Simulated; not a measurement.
## Geometry relaxation of C2F5

System: C2F5, multiplicity 2, SMILES F[C](F)C(F)(F)F.
Method: wB97X-V/def2-SVP, UKS.

The geometry comes from this level: PBE0-D4/def2-TZVP. Figures and captions count atoms from 1; the log counts them from 0 in places.

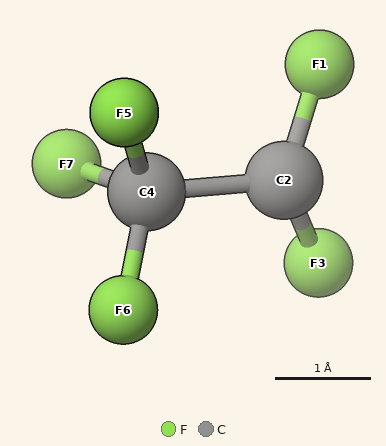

Fig. 1: The input geometry (ball-and-stick view, seen at a tilt; atoms are numbered from 1 in the order of the input). Bond lengths as drawn: C–C 1.51 Å and C–F 1.31 to 1.34 Å.

## Input file
```yaml
crystal:
  periodic: [false, false, false]
  atoms:
    - symbol: F
      position_ang: [1.561030, -0.846020, 0.512950]
    - symbol: C
      position_ang: [0.322010, -0.468420, 0.723150]
    - symbol: F
      position_ang: [-0.464130, -1.481230, 1.002660]
    - symbol: C
      position_ang: [-0.228340, 0.480800, -0.320510]
    - symbol: F
      position_ang: [0.577960, 1.527090, -0.444820]
    - symbol: F
      position_ang: [-1.434800, 0.896110, 0.043240]
    - symbol: F
      position_ang: [-0.333720, -0.108340, -1.516660]
basis:
  gaussian:
    orbitals: def2-SVP
magnetization:
  spin_polarized: true
  initial_magnetization: 1
hamiltonian:
  xc: {name: wB97X-V}
relax: {}
```

Run as:
```bash
dft run input.yaml --threads 1 --pin off --max-ram 3480MiB --events-out events.jsonl --progress --plain --runs-dir runs
```

## Log
```
The last accepted step is kept in runs//last_step.txt (removed where the run ends without a failure and the disk answers)
Functional definition: wB97X-V
  name "wB97X-V"
  parameter omega = 0.3/bohr
  parameter cx = 0.167
  parameter cx1 = 0.603
  parameter cx2 = 1.194
  parameter css0 = 0.556
  parameter css1 = -0.257
  parameter cos0 = 1.219
  parameter cos1 = -1.850
  parameter b = 6.0
  parameter c = 0.01
  exchange = spin_sum(e_x_unif_sr(omega)*poly(b97_u_x, 1 - cx, cx1, cx2)) + cx*exact_x_sr(omega) + exact_x_lr(omega)
  correlation = spin_sum(e_c_pw_same_spin*poly(b97_u_same, css0, css1))
      + integral(e_c_pw_opposite_spin*poly(b97_u_opposite, cos0, cos1)) + vv10(b, c)
1033 factors; integrals over basis functions are off by at most 2.7e-4 eV
242 factors; integrals over basis functions are off by at most 3.8e-7 eV
mean field evaluation 1: about -15635.3668 eV, gradient 3.4e1 eV
mean field evaluation 2: about -15635.4585 eV, gradient 3.6e1 eV
mean field evaluation 4: about -15639.2537 eV, gradient 8.3e-1 eV
mean field evaluation 8: about -15639.2985 eV, gradient 4.6e-2 eV
mean field evaluation 16: about -15639.2985 eV, gradient 5.3e-5 eV
mean field -15639.29849244 eV, -574.7336188998 hartree, gradient 5.3e-5 eV, S^2 0.752117; 0 other end points of the search recorded, 0 dependent functions left out
the calculation of the forces begins
reference -15639.29849196 eV, -574.7336188822 hartree; 29, 28 occupied and 69, 70 virtual orbitals, 1033 factors
relax step   1: F+E_penalty+E_count = -15639.29849244 eV  Δ(F+E_penalty+E_count) = +0.000e0 eV  max|allowed force component| = 2.158e-1 eV/Å  Δτ_max = 0.0000 Å  (29 SCF iters, accepted)
these checks for a lower state are left out or cut short: starts, cluster_reference, orbital_swaps, neighbouring_geometries, increment
1033 factors; integrals over basis functions are off by at most 2.7e-4 eV
242 factors; integrals over basis functions are off by at most 3.8e-7 eV
mean field -15639.30038362 eV, -574.7336883994 hartree, gradient 1.4e-5 eV, S^2 0.752116; 0 other end points of the search recorded, 0 dependent functions left out
the calculation of the forces begins
reference -15639.30038314 eV, -574.7336883818 hartree; 29, 28 occupied and 69, 70 virtual orbitals, 1033 factors
relax step   2: F+E_penalty+E_count = -15639.30038362 eV  Δ(F+E_penalty+E_count) = -1.891e-3 eV  max|allowed force component| = 8.019e-2 eV/Å  Δτ_max = 0.0052 Å  (34 SCF iters, accepted)
these checks for a lower state are left out or cut short: starts, cluster_reference, orbital_swaps, neighbouring_geometries, increment
1033 factors; integrals over basis functions are off by at most 2.6e-4 eV
242 factors; integrals over basis functions are off by at most 3.8e-7 eV
mean field -15639.30071887 eV, -574.7337007196 hartree, gradient 2.5e-5 eV, S^2 0.752117; 0 other end points of the search recorded, 0 dependent functions left out
the calculation of the forces begins
reference -15639.30071839 eV, -574.7337007019 hartree; 29, 28 occupied and 69, 70 virtual orbitals, 1033 factors
relax step   3: F+E_penalty+E_count = -15639.30071887 eV  Δ(F+E_penalty+E_count) = -3.352e-4 eV  max|allowed force component| = 7.720e-3 eV/Å  Δτ_max = 0.0046 Å  (27 SCF iters, accepted)
1033 factors; integrals over basis functions are off by at most 2.6e-4 eV
242 factors; integrals over basis functions are off by at most 3.8e-7 eV
mean field evaluation 32: about -15639.3007 eV, gradient 2.5e-5 eV
```

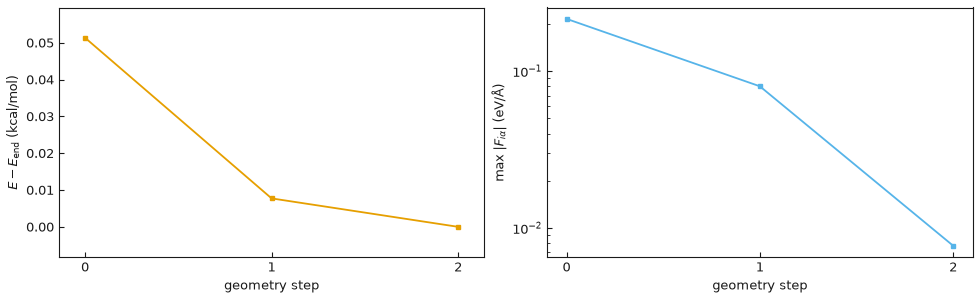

Fig. 2: Progress of the relaxation, step by step (the first geometry is step 0 here and step 1 in the log). F7 moves most after the best rigid fit: 0.010 Å. Largest moves by element: F 0.010 Å, C 0.005 Å. Among the contacts that change: C2–F3 1.312 → 1.316 Å. Over 2 geometry steps the energy falls by 0.05 kcal/mol. Largest force component: 0.22 eV/Å at the start, 0.0077 eV/Å at the end. (Atoms are counted from 1 in the order of the input.)

```
mean field -15639.30071887 eV, -574.7337007196 hartree, gradient 2.5e-5 eV, S^2 0.752117; 1 other end points of the search recorded, 0 dependent functions left out
the calculation of the forces begins
reference -15639.30071839 eV, -574.7337007019 hartree; 29, 28 occupied and 69, 70 virtual orbitals, 1033 factors
Total energy: -15639.30071839 eV, -574.7337007019 hartree
Atom 0 at     1.563912    -0.844485     0.505859 Å, force    -0.003559     0.002212    -0.001430 eV/Å
Atom 1 at     0.322538    -0.466609     0.727743 Å, force     0.003025    -0.007720     0.003229 eV/Å
Atom 2 at    -0.469916    -1.482496     0.998004 Å, force     0.000965     0.003672    -0.002286 eV/Å
Atom 3 at    -0.228226     0.482212    -0.317976 Å, force    -0.001660     0.003104    -0.002346 eV/Å
Atom 4 at     0.580494     1.530131    -0.445480 Å, force    -0.005784    -0.000835     0.001760 eV/Å
Atom 5 at    -1.438690     0.897296     0.043860 Å, force     0.005446     0.002684    -0.001131 eV/Å
Atom 6 at    -0.330102    -0.116060    -1.512000 Å, force     0.001569    -0.003118     0.002204 eV/Å
Dipole moment:     0.027962    -0.023086     0.085439 e Å
```

## Trajectory as extended XYZ (Å, eV, eV/Å), 3 frames, from step=1 to step=3
```
7
Properties=species:S:1:pos:R:3:forces:R:3 step=1 energy=-15639.29849
F     1.5610   -0.8460    0.5130    0.2158  -0.0214  -0.0710
C     0.3220   -0.4684    0.7231   -0.0292   0.1500   0.0704
F    -0.4641   -1.4812    1.0027   -0.1752  -0.1446   0.0242
C    -0.2283    0.4808   -0.3205    0.0202  -0.0555   0.0149
F     0.5780    1.5271   -0.4448    0.1288   0.1261  -0.0084
F    -1.4348    0.8961    0.0432   -0.1662   0.0348   0.0622
F    -0.3337   -0.1083   -1.5167    0.0059  -0.0894  -0.0923
7
Properties=species:S:1:pos:R:3:forces:R:3 step=2 energy=-15639.30038
F     1.5628   -0.8449    0.5089    0.0802  -0.0051  -0.0284
C     0.3222   -0.4670    0.7259   -0.0068   0.0428   0.0269
F    -0.4676   -1.4818    1.0001   -0.0674  -0.0518   0.0079
C    -0.2283    0.4815   -0.3193    0.0073  -0.0207   0.0050
F     0.5799    1.5286   -0.4450    0.0389   0.0475  -0.0064
F    -1.4372    0.8964    0.0440   -0.0566   0.0177   0.0162
F    -0.3318   -0.1127   -1.5146    0.0045  -0.0305  -0.0211
7
Properties=species:S:1:pos:R:3:forces:R:3 step=3 energy=-15639.30072
F     1.5639   -0.8445    0.5059   -0.0036   0.0022  -0.0014
C     0.3225   -0.4666    0.7277    0.0030  -0.0077   0.0032
F    -0.4699   -1.4825    0.9980    0.0010   0.0037  -0.0023
C    -0.2282    0.4822   -0.3180   -0.0017   0.0031  -0.0023
F     0.5805    1.5301   -0.4455   -0.0058  -0.0008   0.0018
F    -1.4387    0.8973    0.0439    0.0054   0.0027  -0.0011
F    -0.3301   -0.1161   -1.5120    0.0016  -0.0031   0.0022
```

## Results in brief

```csv
quantity,value
outcome,converged
total energy,−574.733701 hartree
basis functions,98
largest force,0.009 eV/Å
⟨S²⟩,0.752
SCF solution under orbital rotations,stable
dipole moment,0.45 D
hardware,"1 thread of AMD EPYC (Zen 5), 64 GiB of memory available, shared host"
wall time,32 s
peak memory,0.46 GiB
```
